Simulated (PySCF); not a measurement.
Geometry relaxation, with input and output: C$_{3}$H$_{5}$BrGeN$_{2}$

C$_{3}$H$_{5}$BrGeN$_{2}$, SMILES [GeH3][n]1cc(Br)cn1, computed with B3LYP-D3(BJ)/def2-SVP geometry optimisation from the GFN2-xTB point and Hessian, gas phase (PySCF 2.14.0).

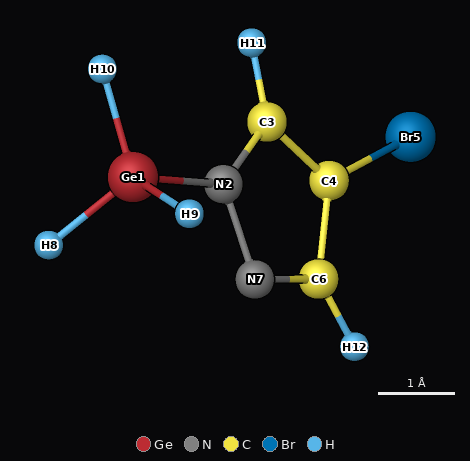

Fig. 1: The structure as given in the input (ball-and-stick view, seen at a tilt; atoms are numbered from 1 in the order of the input). Sticks mark near contacts. Bond lengths as drawn: Br–C 1.88 Å, C–C 1.38 to 1.40 Å, C–H 1.07 Å, C–N 1.31 to 1.35 Å, Ge–H 1.49 Å, Ge–N 1.85 Å and N–N 1.34 Å.

**The input**
```
{"job": {"xc": "B3LYP", "basis": "def2-SVP", "kind": "refine"}, "charge": 0, "multiplicity": 1}
Ge    -2.440656     1.330452     0.477446
N     -1.260860     0.018879    -0.067402
C     -1.124829    -1.316740     0.020278
C      0.039266    -1.640594    -0.639792
Br     0.771958    -3.359978    -0.863160
C      0.556476    -0.422995    -1.105789
N     -0.240419     0.559320    -0.750522
H     -1.634070     2.250585     1.323217
H     -2.919121     1.969550    -0.777886
H     -3.522731     0.628688     1.232756
H     -1.839698    -1.932965     0.529152
H      1.452634    -0.248554    -1.666860
```

The first line tells a small driver script what to run in PySCF; the rest is the geometry in Å.

Machine: 1 CPU thread, shared host.

Run as:
```bash
OMP_NUM_THREADS=1 python <driver script> task.json out
```

**Output**
```
step      E/eV     max force
  0   -132718.36636   1.1696
  1   -132718.50630   0.4262
  2   -132718.52462   0.1117
  3   -132718.52543   0.0824
  4   -132718.52485   0.1003
  5   -132718.52596   0.0204
  6   -132718.52599   0.0075
```

**Trajectory as extended XYZ (Å, eV, eV/Å), 7 frames, from step=0 to step=6**
```
12
Properties=species:S:1:pos:R:3:forces:R:3 step=0 energy=-132718.36636
Ge   -2.4407    1.3305    0.4774   -0.1960  -0.0720   0.1240
N    -1.2609    0.0189   -0.0674    0.4250   0.1050  -0.2680
C    -1.1248   -1.3167    0.0203   -0.2580  -0.5480   0.2250
C     0.0393   -1.6406   -0.6398    0.1730  -0.7750  -0.0070
Br    0.7720   -3.3600   -0.8632    0.0000  -0.0150   0.0020
C     0.5565   -0.4230   -1.1058   -0.0090  -0.1580   0.0260
N    -0.2404    0.5593   -0.7505    0.2900   1.0890  -0.3130
H    -1.6341    2.2506    1.3232    0.3750   0.5810   0.5400
H    -2.9191    1.9695   -0.7779   -0.3680   0.4170  -0.6760
H    -3.5227    0.6287    1.2328   -0.6230  -0.3550   0.4280
H    -1.8397   -1.9330    0.5292   -0.3560  -0.3900   0.2640
H     1.4526   -0.2486   -1.6669    0.5450   0.1200  -0.3440
12
Properties=species:S:1:pos:R:3:forces:R:3 step=1 energy=-132718.50630
Ge   -2.4625    1.3363    0.4902    0.0460  -0.0460  -0.0410
N    -1.2238    0.0441   -0.1016   -0.0810   0.1290   0.0350
C    -1.1221   -1.3088    0.0077   -0.0530  -0.1320   0.0490
C     0.0464   -1.6621   -0.6419    0.0670  -0.2110  -0.0120
Br    0.7684   -3.3861   -0.8506   -0.0300  -0.0290   0.0180
C     0.5930   -0.4496   -1.1185    0.0450  -0.0700  -0.0200
N    -0.1839    0.5646   -0.7843    0.0630   0.4120  -0.0890
H    -1.6711    2.3052    1.3638    0.0290   0.0850   0.1000
H    -3.0090    2.0118   -0.7658   -0.0740   0.0480  -0.0750
H    -3.5480    0.5932    1.2728   -0.0560  -0.1090   0.0480
H    -1.8563   -1.9184    0.5194   -0.1240  -0.0780   0.0870
H     1.5070   -0.2945   -1.6799    0.1680   0.0000  -0.1010
12
Properties=species:S:1:pos:R:3:forces:R:3 step=2 energy=-132718.52462
Ge   -2.4657    1.3316    0.4909   -0.0120   0.0240   0.0000
N    -1.1864    0.0861   -0.1108    0.0330  -0.1060  -0.0120
C    -1.1211   -1.2755    0.0040    0.0170   0.0220  -0.0120
C     0.0410   -1.6624   -0.6434   -0.0240   0.0120   0.0090
Br    0.7102   -3.4097   -0.8445   -0.0270   0.0230   0.0160
C     0.6211   -0.4611   -1.1244   -0.0190   0.0110   0.0130
N    -0.1295    0.5821   -0.7960    0.0040   0.0200  -0.0080
H    -1.7244    2.3381    1.3797   -0.0200  -0.0110   0.0100
H    -3.0729    2.0009   -0.7502   -0.0030  -0.0150   0.0180
H    -3.5027    0.5041    1.2723    0.0430   0.0050  -0.0250
H    -1.8770   -1.8631    0.5208    0.0130   0.0250  -0.0100
H     1.5454   -0.3355   -1.6869   -0.0050  -0.0110   0.0030
12
Properties=species:S:1:pos:R:3:forces:R:3 step=3 energy=-132718.52543
Ge   -2.4647    1.3308    0.4912    0.0360   0.0040   0.0740
N    -1.1853    0.0948   -0.1320    0.0020  -0.0260   0.0150
C    -1.1095   -1.2617    0.0188    0.0110   0.0140  -0.0070
C     0.0454   -1.6588   -0.6335   -0.0110   0.0050   0.0090
Br    0.7153   -3.4097   -0.7924   -0.0070   0.0170   0.0010
C     0.6117   -0.4671   -1.1540   -0.0110  -0.0020   0.0060
N    -0.1410    0.5806   -0.8434    0.0020  -0.0030   0.0040
H    -1.7603    2.2941    1.4620   -0.0210  -0.0530  -0.0500
H    -3.0229    2.0562   -0.7362   -0.0290   0.0180  -0.0210
H    -3.5219    0.4671    1.2033    0.0260   0.0200  -0.0290
H    -1.8561   -1.8376    0.5609    0.0100   0.0070  -0.0080
H     1.5272   -0.3531   -1.7332   -0.0080  -0.0020   0.0040
12
Properties=species:S:1:pos:R:3:forces:R:3 step=4 energy=-132718.52485
Ge   -2.4630    1.3301    0.4912   -0.0380  -0.0470  -0.0800
N    -1.1736    0.1029   -0.1298   -0.0480   0.0830   0.0130
C    -1.1209   -1.2552   -0.0041   -0.0100  -0.0170   0.0040
C     0.0386   -1.6574   -0.6421    0.0100  -0.0210   0.0010
Br    0.6808   -3.4161   -0.8137    0.0170  -0.0060  -0.0120
C     0.6318   -0.4652   -1.1294    0.0090  -0.0150  -0.0090
N    -0.1108    0.5878   -0.8129   -0.0010   0.0040  -0.0020
H    -1.7441    2.3319    1.3960    0.0300   0.0460   0.0360
H    -3.1088    2.0055   -0.7294    0.0420  -0.0260   0.0340
H    -3.4653    0.4552    1.2616   -0.0070   0.0120   0.0060
H    -1.8862   -1.8274    0.5132   -0.0080  -0.0210   0.0110
H     1.5596   -0.3562   -1.6890    0.0040   0.0090  -0.0020
12
Properties=species:S:1:pos:R:3:forces:R:3 step=5 energy=-132718.52596
Ge   -2.4636    1.3307    0.4905    0.0050   0.0030  -0.0060
N    -1.1837    0.0938   -0.1257    0.0020   0.0020  -0.0040
C    -1.1152   -1.2638    0.0102   -0.0020  -0.0020   0.0030
C     0.0423   -1.6590   -0.6372    0.0000   0.0030  -0.0010
Br    0.7064   -3.4094   -0.8100    0.0020  -0.0110   0.0010
C     0.6176   -0.4647   -1.1404    0.0050   0.0040  -0.0020
N    -0.1323    0.5829   -0.8241    0.0010   0.0030  -0.0020
H    -1.7443    2.3097    1.4251    0.0050   0.0090   0.0090
H    -3.0567    2.0315   -0.7371   -0.0030   0.0050  -0.0090
H    -3.5027    0.4750    1.2307   -0.0110  -0.0140   0.0100
H    -1.8677   -1.8421    0.5405   -0.0040  -0.0020   0.0020
H     1.5379   -0.3489   -1.7111    0.0010   0.0000  -0.0010
12
Properties=species:S:1:pos:R:3:forces:R:3 step=6 energy=-132718.52599
Ge   -2.4637    1.3308    0.4906   -0.0010  -0.0020   0.0070
N    -1.1834    0.0951   -0.1280    0.0040  -0.0040  -0.0010
C    -1.1145   -1.2623    0.0112    0.0010   0.0010  -0.0010
C     0.0427   -1.6587   -0.6364   -0.0010  -0.0020   0.0010
Br    0.7063   -3.4104   -0.8054   -0.0020   0.0040   0.0010
C     0.6174   -0.4653   -1.1428   -0.0020   0.0010   0.0010
N    -0.1326    0.5829   -0.8282    0.0010   0.0000   0.0000
H    -1.7472    2.3076    1.4317   -0.0010  -0.0030  -0.0030
H    -3.0537    2.0364   -0.7362   -0.0020   0.0010  -0.0020
H    -3.5037    0.4697    1.2263    0.0040   0.0050  -0.0040
H    -1.8668   -1.8396    0.5432    0.0010   0.0010   0.0000
H     1.5372   -0.3505   -1.7145    0.0000  -0.0010   0.0000
```

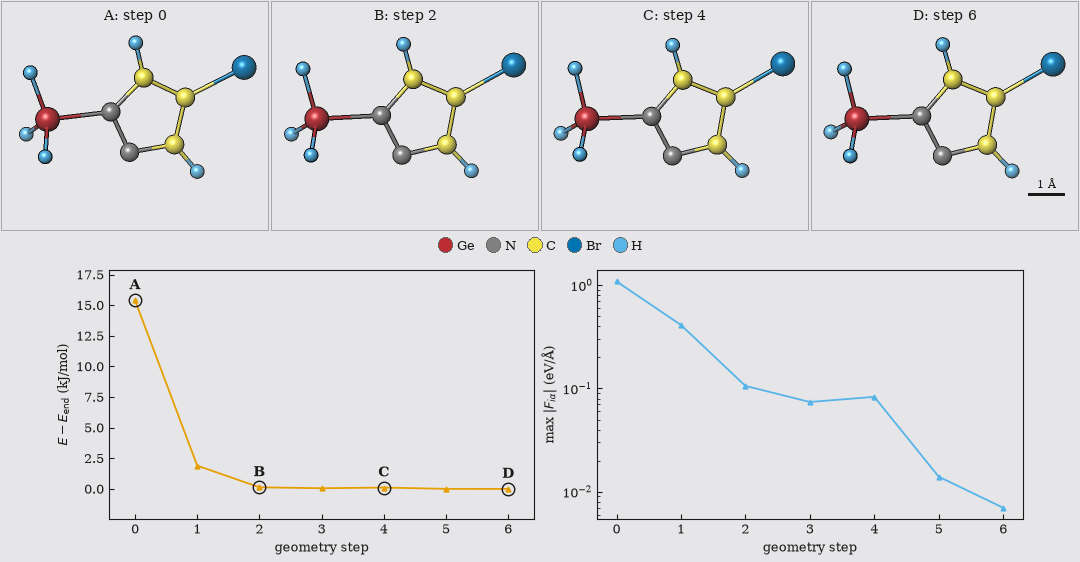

Fig. 2: Frames of the relaxation (ball-and-stick view, seen at a tilt) above the curves, on which the letters mark them (steps are counted from 0).

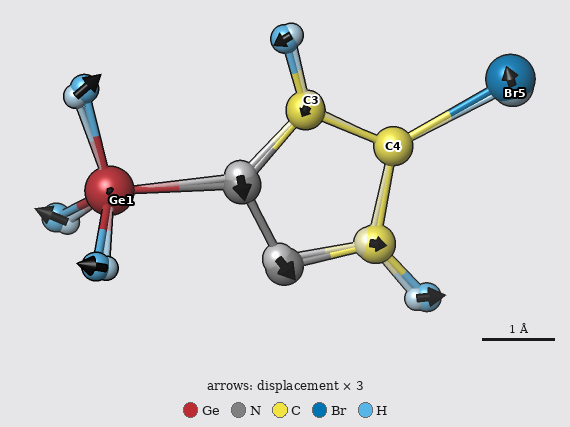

Fig. 3: Start (faint) and end (solid) with the displacements as black arrows, magnified 3 times (ball-and-stick view, seen at a tilt). The two geometries are laid on each other by the best rigid fit. Over 6 geometry steps the energy falls by 15.4 kJ/mol. The largest force component goes from 1.1 to 0.007 eV/Å. The atom that moves furthest after the best rigid fit is H8 (0.17 Å). By element the largest moves are H 0.17 Å, N 0.13 Å, Br 0.10 Å, C 0.08 Å, Ge 0.03 Å. Distances before and after: Ge1–H8 1.487 → 1.534 Å, Ge1–H10 1.495 → 1.538 Å, Ge1–N2 1.846 → 1.884 Å, N2–C3 1.345 → 1.366 Å. Among the angles that change: Ge1–N2–C3 138.6° → 130.7°, Ge1–N2–N7 110.5° → 117.5°, N2–Ge1–H8 105.1° → 107.6°. (Atoms are counted from 1 in the order of the input.)

**Key numbers**

| quantity | value |
| --- | --- |
| outcome | converged |
| total energy | −4877.315911 hartree |
| wall time | 90 s |
| peak memory | 0.81 GiB |

Hardware: one thread of Intel Xeon 6975P-C. The machine was shared with other jobs.
